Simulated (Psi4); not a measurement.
# A workflow on [S3]−

We compute a structure relaxation (doublet [S3]−, UTPSS/6-31G*), then the energy (singlet S3, TPSS/6-31G*), then a structure relaxation (singlet S3, TPSS/6-31G*), then the energy (doublet [S3]−, UTPSS/6-31G*) of S3 and its partners. 

Program for the calculation: Psi4 1.11.

**1. The system as given**

[S3]−: 3 atoms, total charge -1, spin state doublet. Geometry: relaxed at GFN2-xTB. The run starts from this shape.

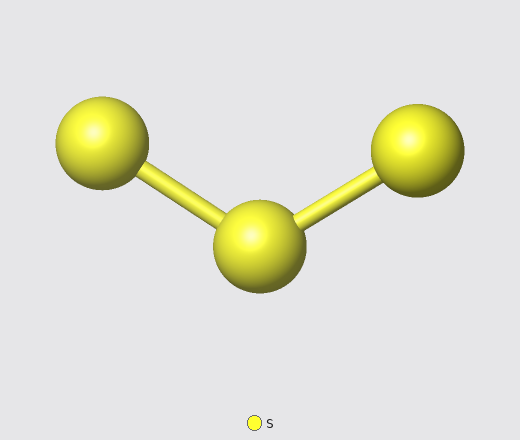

Viewed from a chosen angle; sulfur yellow.

**2. A geometry optimisation at UTPSS/6-31G(d) (density fitting, Cartesian functions) (run 1)**

s3.inp reads:

```
memory 1.6 GB

molecule geom {
  -1 2
  S     -2.11131541     0.55824399     2.39188305
  S      0.75042914     1.10528191     0.02978208
  S      1.36086737    -1.66354480    -2.42166513
  units bohr
}

set globals {
  basis     6-31G*
  reference uks
}

energy_value, wavefunction = optimize('tpss', return_wfn=True)
print_variables()
```

On the command line:

```console
psi4 -i s3.inp -o s3.out -n 1
```

s3.out:

```text
Psi4 1.11 release

gradient() will perform analytic gradient computation.

   => Loading Basis Set <=

    Name: 6-31G*
    Role: ORBITAL
    Keyword: BASIS

         ---------------------------------------------------------
                                   SCF
                              UKS Reference
                        1 Threads,   1525 MiB Core
         ---------------------------------------------------------

  ==> Geometry <==

    Molecular point group: cs
    Full point group: Cs

[... 168 lines left out ...]
   @S^2 Observed:                7.513798255E-01
[... 348 lines left out ...]
   @DF-UKS iter  10: -1194.66022085599002    0.00000e+00   2.95975e-09 DIIS
[... 251 lines left out ...]
   @DF-UKS iter   6: -1194.66064301154142   -5.09002e-07   6.91559e-07 DIIS
[... 246 lines left out ...]
   @DF-UKS iter   3: -1194.66065136333646   -4.68232e-06   1.76837e-05 DIIS
[... 230 lines left out ...]
  "SCF TOTAL ENERGY"            =>   -1194.660651820488
[... 5 lines left out ...]
  Array Variable Map:
  ----------------------------------------------------------------------------
  "CURRENT DIPOLE"              =>       0.184045150168 ... 0.000000000000 1 by 3
  "CURRENT GRADIENT"            =>       0.000148864075 ... 0.000000000000 3 by 3
  "DFT TOTAL GRADIENT"          =>       0.000148864075 ... 0.000000000000 3 by 3
  "SCF DIPOLE"                  =>       0.184045150168 ... 0.000000000000 1 by 3
  "SCF TOTAL ENERGIES"          =>   -1194.659109883570 ... -1194.660651820488 1 by 9
  "SCF TOTAL GRADIENT"          =>       0.000148864075 ... 0.000000000000 3 by 3

    Psi4 run time: 0:00:25.73

[set-up sections that repeat, and orbital energies of the middle runs, are left out above]
```

Standard output:

```text
Optimizer: Optimization complete!
```

It took 27 s on 1 thread of Intel Xeon Platinum 8488C (Sapphire Rapids), shared host; peak memory 0.45 GiB.

Steps, from the record of the run:

| step | energy from the first frame kept (eV) | largest force (eV/Å) |
| --- | --- | --- |
| 0 | 0.0000 | 1.2683 |
| 1 | -0.0634 | 0.5179 |
| 2 | -0.0749 | 0.0720 |
| 3 | -0.0751 | 0.0105 |

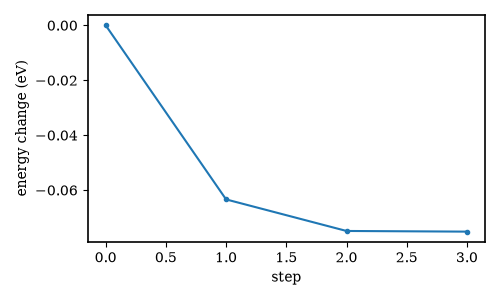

Energy along the run.

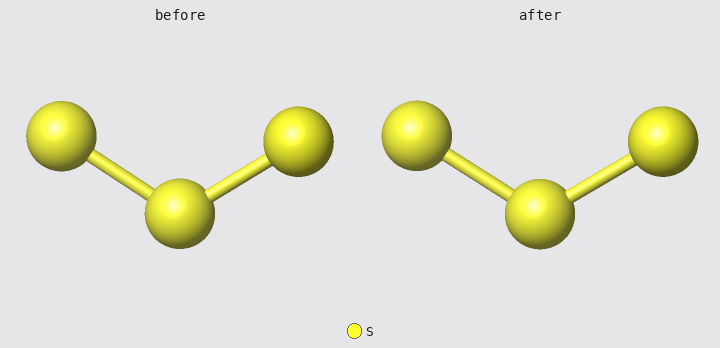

Before and after, at one scale.

After the run. Bond lengths: S1–S2 2.044 Å, S2–S3 2.043 Å. Angles: S1–S2–S3 117.0°.

**3. Singlet neutral S3: a single-point energy at TPSS/6-31G(d) (density fitting, Cartesian functions) (run 2)**

calc.in reads:

```
memory 1600 MB

molecule geom {
  S
  S 1 R2
  S 2 R3 1 A3

  R2 = 2.043563
  R3 = 2.043372
  A3 = 116.97616
  units angstrom
}


e, wfn = energy("tpss/6-31G*", return_wfn=True)
print_variables()
```

On the command line:

```console
psi4 -i calc.in -o calc.out -n 1
```

calc.out:

```text
Psi4 1.11 release

   => Loading Basis Set <=

    Name: 6-31G*
    Role: ORBITAL
    Keyword: BASIS

         ---------------------------------------------------------
                                   SCF
                              RKS Reference
                        1 Threads,   1525 MiB Core
         ---------------------------------------------------------

  ==> Geometry <==

    Molecular point group: cs
    Full point group: Cs

    Geometry (in Angstrom), charge = 0, multiplicity = 1:

[... 146 lines left out ...]
   @DF-RKS iter   4: -1194.56654665540054   -1.57030e-02   7.83939e-04 ADIIS/DIIS
[... 31 lines left out ...]
    Final Occupation by Irrep:
[... 14 lines left out ...]
    VV10 Nonlocal Energy =                  0.0000000000000000
[... 42 lines left out ...]
  "SCF TOTAL ENERGY"            =>   -1194.567410199625
[... 5 lines left out ...]
  Array Variable Map:
  ----------------------------------------------------------------------------
  "CURRENT DIPOLE"              =>      -0.234462533884 ... 0.000000000000 1 by 3
  "SCF DIPOLE"                  =>      -0.234462533884 ... 0.000000000000 1 by 3
  "SCF TOTAL ENERGIES"          =>   -1194.340333899739 ... -1194.567410199625 1 by 10

    Psi4 run time: 0:00:05.27
```

Run time: 6.9 s. Hardware: 1 thread of Intel Xeon Platinum 8488C (Sapphire Rapids), shared host; peak memory 0.42 GiB.

**4. Singlet neutral S3: a geometry optimisation at TPSS/6-31G(d) (density fitting, Cartesian functions) (run 3)**

job.inp reads:

```
memory 1600 mb

molecule system {
  0 1
  S     -2.18118614     0.59774494     2.48523174
  S      0.75519692     1.11323388     0.03059845
  S      1.42597033    -1.71099772    -2.51583018
  units au
  symmetry c1
}

set globals {
  basis 6-31G*
}

optimize('tpss')
```

On the command line:

```console
psi4 job.inp job.out -n 1
```

job.out:

```text
Psi4 1.11 release

gradient() will perform analytic gradient computation.

   => Loading Basis Set <=

    Name: 6-31G*
    Role: ORBITAL
    Keyword: BASIS

         ---------------------------------------------------------
                                   SCF
                              RKS Reference
                        1 Threads,   1525 MiB Core
         ---------------------------------------------------------

  ==> Geometry <==

    Molecular point group: c1
    Full point group: Cs

[... 187 lines left out ...]
  @DF-RKS Final Energy: -1194.56741018621551
[... 310 lines left out ...]
    Two-Electron Energy =                 705.8130829454132709
[... 245 lines left out ...]
    VV10 Nonlocal Energy =                  0.0000000000000000
[... 242 lines left out ...]
 Dipole Z            :          0.0000000            0.0000000            0.0000000
[... 332 lines left out ...]
	  Convergence Criteria     1.00e-06 *    3.00e-04 *             o    1.20e-03 *             o
[... 4 lines left out ...]
Next Geometry in Ang
	Fragment 1 (Ang)

	    S  -1.6812003289   0.3511905681  -0.0000000000
	    S   0.2596454065   0.6126300816   0.0000000000
	    S   1.4215549225  -0.9638206497   0.0000000000

    Final optimized geometry and variables:
    Molecular point group: c1
    Full point group: Cs

    Geometry (in Bohr), charge = 0, multiplicity = 1:

    S           -3.176285644889     0.663601585598    -0.000000000000
    S            0.490475895792     1.157273304252     0.000000000000
    S            2.685809749097    -1.820874889850     0.000000000000

    Psi4 run time: 0:00:20.53

[set-up sections that repeat, and orbital energies of the middle runs, are left out above]
```

The script printed:

```text
Optimizer: Optimization complete!
```

Wall time 23 s (1 thread of Intel Xeon Platinum 8488C (Sapphire Rapids), shared host); peak memory 0.46 GiB.

Step by step:

| step | energy from the first frame kept (eV) | largest force (eV/Å) |
| --- | --- | --- |
| 0 | 0.0000 | 1.7776 |
| 1 | -0.1294 | 0.7643 |
| 2 | -0.1497 | 0.1853 |
| 3 | -0.1509 | 0.0424 |
| 4 | -0.1510 | 0.0099 |

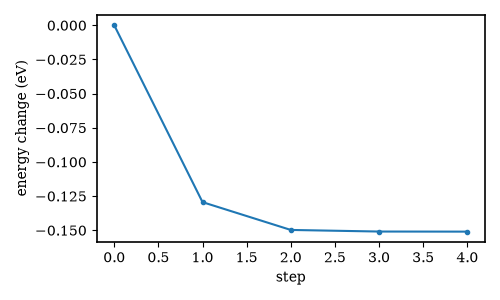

Energy along the run.

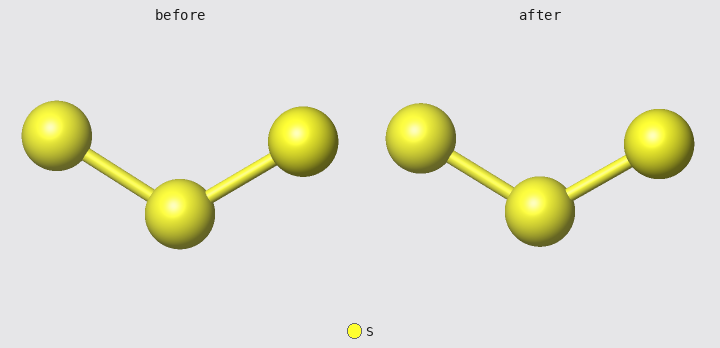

Before and after, at one scale.

After the run. Bond lengths: S1–S2 1.958 Å, S2–S3 1.958 Å. Angles: S1–S2–S3 118.7°.

**5. The energy at UTPSS/6-31G(d) (density fitting, Cartesian functions) (run 4)**

s3.py reads:

```python
import psi4

psi4.set_memory('1600 MB')
psi4.set_num_threads(1)
psi4.set_output_file('run.log', False)

m = psi4.geometry("""
-1 2
S     -1.109527     0.315554     1.271946
S      0.373268     0.550306     0.015172
S      0.736248    -0.865870    -1.287118
units angstrom
""")

psi4.set_options({
    'basis': '6-31G*',
    'reference': 'uks',
})

energy_value = psi4.energy("tpss", molecule=m)
print(f'total energy {energy_value:.8f} hartree = {energy_value * 27.211386:.5f} eV')
```

On the command line:

```console
python s3.py
```

run.log:

```text
io,

    h
    h
    h

    -----------------------------------------------------------------------

[... 167 lines left out ...]
                           Total Energy        Delta E     RMS |[F,P]|
[... 6 lines left out ...]
   @DF-UKS iter   5: -1194.65497033676525   -7.42869e-04   9.69718e-05 DIIS
[... 13 lines left out ...]
   @S^2 Expected:                7.500000000E-01
[... 51 lines left out ...]
    Nuclear Repulsion Energy =            178.5924369639839711
[... 5 lines left out ...]
    Total Energy =                      -1194.6549817651532521
[... 18 lines left out ...]
 ------------------------------------------------------------------------------------
     Multipole            Electronic (a.u.)      Nuclear  (a.u.)        Total (a.u.)
 ------------------------------------------------------------------------------------

 L = 1.  Multiply by 2.5417464519 to convert [e a0] to [Debye]
 Dipole X            :          0.1690191            0.0000000            0.1690191
 Dipole Y            :          0.3972241           -0.0000000            0.3972241
 Dipole Z            :          0.0000000            0.0000000            0.0000000
 Magnitude           :                                                    0.4316879

 ------------------------------------------------------------------------------------

	total time  =          6 seconds =       0.10 minutes
```

The script printed:

```text
total energy -1194.65498177 hartree = -32508.21785 eV
```

It took 8.4 s on 1 thread of Intel Xeon Platinum 8488C (Sapphire Rapids), shared host; peak memory 0.42 GiB.

**6. Results**

| quantity | value |
| --- | --- |
| run 1, UTPSS/6-31G*: total energy at the end | -1194.66065 Eh |
| run 1, UTPSS/6-31G*: HOMO energy (highest over α and β) | 0.44 eV |
| run 1, UTPSS/6-31G*: LUMO energy (lowest over α and β) | 1.23 eV |
| run 1, UTPSS/6-31G*: ⟨S²⟩ | 0.751 |
| singlet neutral S3, run 2: total energy | -1194.56741 Eh |
| singlet neutral S3, run 2: dipole moment | 0.70 D |
| singlet neutral S3, run 2: HOMO energy | -6.61 eV |
| singlet neutral S3, run 2: LUMO energy | -5.53 eV |
| singlet neutral S3, run 2: HOMO–LUMO gap | 1.08 eV |
| singlet neutral S3, run 3: total energy at the end | -1194.57296 Eh |
| singlet neutral S3, run 3: dipole moment | 0.64 D |
| singlet neutral S3, run 3: HOMO energy | -6.57 eV |
| singlet neutral S3, run 3: LUMO energy | -5.25 eV |
| singlet neutral S3, run 3: HOMO–LUMO gap | 1.33 eV |
| run 4, UTPSS/6-31G*: total energy | -1194.65498 Eh |
| run 4, UTPSS/6-31G*: HOMO energy (highest over α and β) | 0.77 eV |
| run 4, UTPSS/6-31G*: LUMO energy (lowest over α and β) | 1.58 eV |
| adiabatic ionisation energy (to the singlet neutral, no zero-point term) | 2.386 eV |

What this shows: The adiabatic ionisation energy (to the singlet neutral, no zero-point term) is 2.39 eV (230 kJ/mol). The HOMO of this anion lies above zero, so its frontier levels hang on the basis. The optimisation (run 1, UTPSS/6-31G*) took 4 steps and changed the energy by -0.075 eV. The HOMO (run 1, UTPSS/6-31G*) lies at positive energy, 0.44 eV, as semi-local functionals often give for anions: either the electron is unbound or self-interaction and a compact basis push the level up; values depend on the basis. The optimisation (singlet neutral S3, run 3) took 5 steps and changed the energy by -0.151 eV. The HOMO (run 4, UTPSS/6-31G*) lies at positive energy, 0.77 eV, as semi-local functionals often give for anions: either the electron is unbound or self-interaction and a compact basis push the level up; values depend on the basis.
